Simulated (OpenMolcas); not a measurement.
Run report: C₂H₇AlO, single-point calculation (part 1 of 3)

The run: single-point calculation of C₂H₇AlO, multiplicity 3. Method and program: HF/STO-3G, UHF (OpenMolcas 26.06).

The geometry is that of the parent species in another charge or spin state. The geometry comes from this level: PBE0-D4/def2-TZVP.

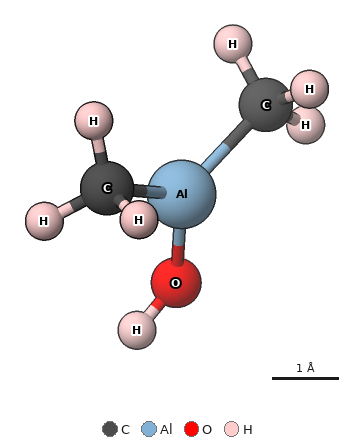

The structure (ball-and-stick view, seen at a tilt). Sticks mark near contacts.

## Summary

| quantity | value |
| --- | --- |
| outcome | converged |
| total energy | −391.518144 hartree |
| basis functions | 31 |
| ⟨S²⟩ | 2.019 |
| dipole moment | 5.93 debye |
| hardware | 1 thread of Intel Xeon @ 2.50GHz (Skylake/Cascade Lake), 160 GiB of memory available, shared host |
| wall time | 3.9 s |
| peak memory | 0.37 GiB |

## Notes

Further notes kept with the run: the Hartree-Fock reference is not the lowest state of its kind.

## The input
```
&GATEWAY
 BasLib
 $CurrDir
 Coord
 11
 angstrom
 C       -0.015900       1.513700      -1.055700
 Al      -0.229400      -0.242300      -0.246600
 C        0.537500      -0.754200       1.475800
 O       -1.135900      -1.369900      -1.148400
 H        1.037800       1.807200      -1.105000
 H       -0.523000       2.283700      -0.464200
 H       -0.425500       1.548200      -2.067700
 H        1.530400      -1.197100       1.337200
 H       -0.068800      -1.495100       2.004500
 H        0.667000       0.108000       2.136200
 H       -1.308600      -2.259500      -0.845500
 Basis
 STO-3G
 Group
 NoSym

&SEWARD

&SCF
 UHF
 Spin
 3
 Thresholds
 1e-10 1e-07 1e-07 1e-05
 PrOrbitals
 1 2
```

Command:
```bash
export MOLCAS_MEM=1860
pymolcas run.input > run.log
```

## Log
```
--- Start Module: gateway ---

                                              &GATEWAY

                       available to each process: 1.9 GB of memory, 1 thread

 Basis Set     1 Label: C.STO-3G
 Basis set is read from library:.
 basistype.tbl is not found

 Basis Set     2 Label: AL.STO-3G
 Basis set is read from library:.
 basistype.tbl is not found

 Basis Set     3 Label: C.STO-3G
 Basis set is read from library:.
 basistype.tbl is not found

 Basis Set     4 Label: O.STO-3G
 Basis set is read from library:.
 basistype.tbl is not found

 Basis Set     5 Label: H.STO-3G
 Basis set is read from library:.
 basistype.tbl is not found

++    Symmetry information:
      ---------------------

                    Character Table for C1

                             E
                    a        1  x, y, xy, Rz, z, xz, Ry, yz, Rx, I
--

++    Basis set information:
      ----------------------

      Basis set label: C.STO-3G.........

      Electronic valence basis set:
      ------------------
      Associated Effective Charge   6.000000 au
      Associated Actual Charge      6.000000 au
      Nuclear Model: Point charge

      Shell  nPrim  nBasis  Cartesian Spherical Contaminant
         s       6       2        X
         p       3       1        X

      Basis set label: AL.STO-3G.........

      Electronic valence basis set:
      ------------------
      Associated Effective Charge  13.000000 au
      Associated Actual Charge     13.000000 au
      Nuclear Model: Point charge

      Shell  nPrim  nBasis  Cartesian Spherical Contaminant
         s       9       3        X
         p       6       2        X

      Basis set label: C.STO-3G.........

      Electronic valence basis set:
      ------------------
      Associated Effective Charge   6.000000 au
      Associated Actual Charge      6.000000 au
      Nuclear Model: Point charge

      Shell  nPrim  nBasis  Cartesian Spherical Contaminant
         s       6       2        X
         p       3       1        X

      Basis set label: O.STO-3G.........

      Electronic valence basis set:
      ------------------
      Associated Effective Charge   8.000000 au
      Associated Actual Charge      8.000000 au
      Nuclear Model: Point charge

      Shell  nPrim  nBasis  Cartesian Spherical Contaminant
         s       6       2        X
         p       3       1        X

      Basis set label: H.STO-3G.........

      Electronic valence basis set:
      ------------------
      Associated Effective Charge   1.000000 au
      Associated Actual Charge      1.000000 au
      Nuclear Model: Point charge

      Shell  nPrim  nBasis  Cartesian Spherical Contaminant
         s       3       1        X
--

++    Molecular structure info:
      -------------------------

                    ************************************************
                    **** Cartesian Coordinates / bohr, angstrom ****
                    ************************************************

     Center  Label                x              y              z                     x              y              z
        1      C1              -0.030047       2.860478      -1.994984             -0.015900       1.513700      -1.055700
        2      AL2             -0.433503      -0.457881      -0.466006             -0.229400      -0.242300      -0.246600
        3      C3               1.015728      -1.425231       2.788858              0.537500      -0.754200       1.475800
        4      O4              -2.146540      -2.588736      -2.170161             -1.135900      -1.369900      -1.148400
        5      H5               1.961158       3.415113      -2.088147              1.037800       1.807200      -1.105000
        6      H6              -0.988327       4.315568      -0.877211             -0.523000       2.283700      -0.464200
        7      H7              -0.804078       2.925674      -3.907387             -0.425500       1.548200      -2.067700
        8      H8               2.892037      -2.262191       2.526942              1.530400      -1.197100       1.337200
        9      H9              -0.130013      -2.825330       3.787956             -0.068800      -1.495100       2.004500
       10      H10              1.260447       0.204090       4.036833              0.667000       0.108000       2.136200
       11      H11             -2.472896      -4.269836      -1.597763             -1.308600      -2.259500      -0.845500

                    ***************************************
                    *    InterNuclear Distances / bohr    *
                    ***************************************

               1 C1            2 AL2           3 C3            4 O4            5 H5            6 H6
    1 C1       0.000000
    2 AL2      3.675875        0.000000
    3 C3       6.507388        3.691907        0.000000
    4 O4       5.848433        3.221674        5.995461        0.000000
    5 H5       2.069105        4.833821        6.935990        7.275033        0.000000
    6 H6       2.070025        4.823145        7.100216        7.119170        3.313102        0.000000
    7 H7       2.064137        4.840337        8.190346        5.935391        3.346000        3.338820
    8 H8       7.431563        4.824157        2.071144        6.896134        7.375457        8.361363
    9 H9       8.110536        4.877819        2.066687        6.294563        8.822965        8.572800
   10 H10      6.715995        4.856257        2.066886        7.611453        6.951046        6.790365
   11 H11      7.547628        4.468893        6.285278        1.805615        8.885930        8.742557

               7 H7            8 H8            9 H9           10 H10          11 H11
    7 H7       0.000000
    8 H8       9.054049        0.000000
    9 H9       9.630509        3.322660        0.000000
   10 H10      8.647538        3.320301        3.342560        0.000000
   11 H11      7.739165        7.058777        6.048278        8.105711        0.000000

                    *******************************************
                    *    InterNuclear Distances / angstrom    *
                    *******************************************

               1 C1            2 AL2           3 C3            4 O4            5 H5            6 H6
    1 C1       0.000000
    2 AL2      1.945189        0.000000
    3 C3       3.443561        1.953673        0.000000
    4 O4       3.094857        1.704836        3.172661        0.000000
    5 H5       1.094923        2.557948        3.670368        3.849782        0.000000
    6 H6       1.095410        2.552298        3.757273        3.767303        1.753218        0.000000
    7 H7       1.092294        2.561396        4.334144        3.140874        1.770627        1.766827
    8 H8       3.932614        2.552834        1.096002        3.649277        3.902924        4.424643
    9 H9       4.291911        2.581231        1.093644        3.330939        4.668912        4.536530
   10 H10      3.553951        2.569821        1.093749        4.027808        3.678335        3.593306
   11 H11      3.994032        2.364836        3.326026        0.955490        4.702232        4.626362

               7 H7            8 H8            9 H9           10 H10          11 H11
    7 H7       0.000000
    8 H8       4.791196        0.000000
    9 H9       5.096246        1.758276        0.000000
   10 H10      4.576080        1.757028        1.768806        0.000000
   11 H11      4.095390        3.735344        3.200611        4.289357        0.000000

                    **************************************
                    *    Valence Bond Angles / degree    *
                    **************************************
                          Atom centers                 Phi
                      5 H5       1 C1       6 H6       106.34
                      5 H5       1 C1       7 H7       108.10
                      6 H6       1 C1       7 H7       107.73
                      8 H8       3 C3       9 H9       106.83
                      8 H8       3 C3      10 H10      106.72
                      9 H9       3 C3      10 H10      107.93
--

            Nuclear Potential Energy            154.60906964 au

--- Stop Module: gateway /rc=_RC_ALL_IS_WELL_ ---

--- Start Module: seward ---

                                              &SEWARD

                       available to each process: 1.9 GB of memory, 1 thread

               SEWARD will generate:
                  Multipole Moment integrals up to order  2
                  Kinetic Energy integrals
                  Nuclear Attraction integrals (point charge)
                  One-Electron Hamiltonian integrals
                  Velocity integrals
                  Orbital angular momentum around ( -0.4386  -0.4731  -0.4844 )
                  Velocity quadrupole around ( -0.4386  -0.4731  -0.4844 )
                  Two-Electron Repulsion integrals

                   Integrals are discarded if absolute value <: 1.00E-14
                   Integral cutoff threshold is set to       <: 1.00E-16

            Nuclear Potential Energy            154.60906964 au

      Basis set specifications :
      Symmetry species         a
      Basis functions           31

--- Stop Module: seward /rc=_RC_ALL_IS_WELL_ ---
--- Module seward spent 1 second ---

--- Start Module: scf ---

                                                &SCF

                       available to each process: 1.9 GB of memory, 1 thread

++    Input section:
      --------------

      Header of the integral files:

      Cartesian coordinates in angstrom:
      -----------------------------------------------------
      No.  Label        X            Y            Z
      -----------------------------------------------------
       1   C1        -0.01590000   1.51370000  -1.05570000
       2   AL2       -0.22940000  -0.24230000  -0.24660000
       3   C3         0.53750000  -0.75420000   1.47580000
       4   O4        -1.13590000  -1.36990000  -1.14840000
       5   H5         1.03780000   1.80720000  -1.10500000
       6   H6        -0.52300000   2.28370000  -0.46420000
       7   H7        -0.42550000   1.54820000  -2.06770000
       8   H8         1.53040000  -1.19710000   1.33720000
       9   H9        -0.06880000  -1.49510000   2.00450000
      10   H10        0.66700000   0.10800000   2.13620000
      11   H11       -1.30860000  -2.25950000  -0.84550000
      -----------------------------------------------------
      Nuclear repulsion energy =  154.60906964
--

++    Orbital specifications:
      -----------------------

      Symmetry species               1
                                     a
      Frozen orbitals                0
      Start temperature = 0.500
      End temperature   = 0.010
      Temperature Factor= 0.460
      Deleted orbitals               0
      Total number of orbitals      31
      Number of basis functions     31
--

      Molecular charge                           0.000

++    Optimization specifications:
      ----------------------------

      SCF Algorithm: Conventional USCF
      D(i)-D(i-1) density differences are used
      Number of density matrices in core                 5
      Maximum number of NDDO SCF iterations            400
      Maximum number of HF SCF iterations              400
      Threshold for SCF energy change             1.00E-10
      Threshold for density matrix                1.00E-07
      Threshold for Fock matrix                   1.00E-07
      Threshold for linear dependence             1.00E-09
      Threshold at which DIIS is turned on        1.50E-01
      Maximum depth in the DIIS procedure                5
      Maximum depth in the BFGS Hessian update          30
      Threshold at which QNR/C2DIIS is turned on  7.50E-02
      Threshold for Norm(delta) (QNR/C2DIIS)      1.00E-05
      All orbitals punched on: UHFORB
--

      Input vectors read from INPORB
      Orbital file label: *Guess orbitals

++ Convergence information
                               UHF SCF        iterations: Energy and convergence statistics

Iter     Tot. SCF        One-elec.       Two-elec.     Energy      Max Dij or  Max Fij      DNorm      TNorm      AccCon     Time
         Energy          Energy          Energy        Change      Delta Norm                                                in Sec.
   1  -383.092257088  -846.639261559   308.937934832   0.00E+00    1.03E-01*   7.25E-01*    1.06E+01   8.84E+01   None         0.
   2  -387.952648111  -854.230180400   311.668462649  -4.86E+00*   5.78E-01*   2.42E-01*    6.61E+00   8.84E+01   EDIIS        0.
   3  -386.545585418  -845.329754798   304.175099740   1.41E+00*   5.61E-02*   4.78E-01*    5.06E+00   8.76E+01   EDIIS        0.
   4  -391.164466957  -853.543852889   307.770316291  -4.62E+00*   2.26E-01*   1.28E-01*    3.29E+00   8.80E+01   EDIIS        0.
   5  -391.229661714  -851.984606516   306.145875163  -6.52E-02*   2.07E-01*   1.45E-01*    2.33E+00   8.79E+01   EDIIS        0.
   6  -391.416740166  -853.268751325   307.242941519  -1.87E-01*   4.24E-01*   1.03E-01*    1.81E+00   8.80E+01   EDIIS        0.
   7  -391.460281723  -853.061042682   306.991691319  -4.35E-02*   1.20E-01*   7.35E-02*    9.35E-01   8.80E+01   EDIIS        0.
   8  -391.467013947  -853.034932977   306.958849390  -6.73E-03*   1.12E-01*   3.17E-02*    3.37E-01   8.80E+01   EDIIS        0.

       Fermi aufbau procedure completed!
      nOcc(alpha)=   21
      nOcc(beta) =   19
```
